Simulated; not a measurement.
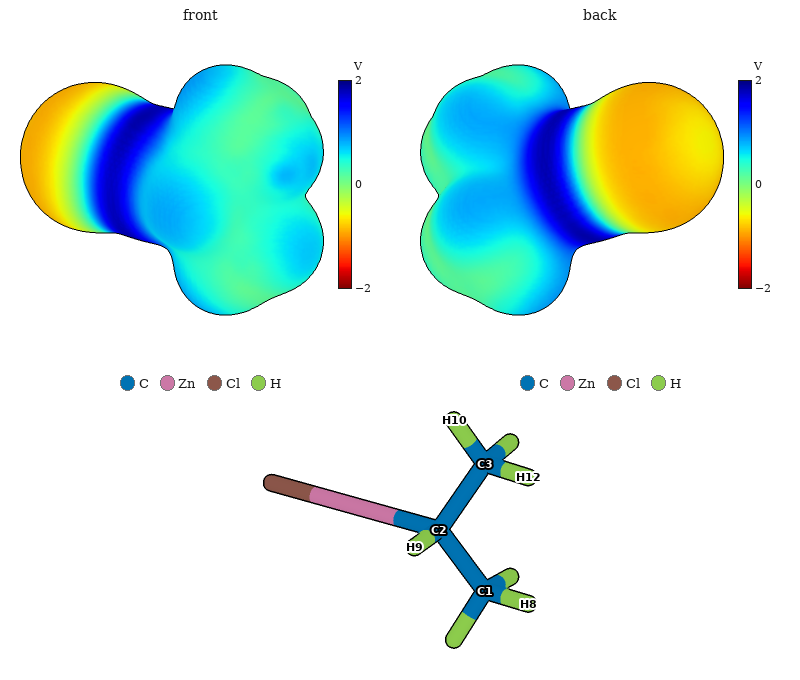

The picture shows: C3H7ClZn (SMILES C[CH](C)[Zn][Cl]). The electrostatic potential painted on the density surface at 0.002 e/bohr³, seen from the front and from behind; the colour scale runs from red (negative) to blue (positive). The bare structure is drawn below in the same view.

Geometry: PBE0-D4/def2-TZVP.

The calculation used an electronic-structure code, RKS PBE0-D4/def2-TZVPP.

```csv
atom,x (Å),y (Å),z (Å)
C,-1.2227,-0.4973,0.4777
C,0.0775,0.2823,0.3108
C,1.2545,-0.6518,0.0489
Zn,-0.0720,1.6715,-1.0548
Cl,-0.2335,3.1745,-2.5327
H,-2.0686,0.1461,0.7319
H,-1.4884,-1.0463,-0.4304
H,-1.1238,-1.2396,1.2801
H,0.2726,0.8290,1.2412
H,2.2077,-0.1205,-0.0083
H,1.1325,-1.2098,-0.8840
H,1.3412,-1.3933,0.8535
```

> Where is the surface potential most negative and most positive?

The most negative region (about −0.9 V, or −21 kcal/mol for a unit charge) lies over Cl5, the most positive (about +1.8 V, or +42 kcal/mol for a unit charge) over Zn4.

Time and hardware: the PBE0-D4/def2-TZVPP single point behind this (12 atoms in its input) took 3.6 s on 4 threads of Intel Xeon Platinum 8488C. Command: `dft run in.yaml --threads 4 --pin off --events-out ev --progress --plain --max-ram 11315MiB`. The host was shared with other jobs. The program was a development build.
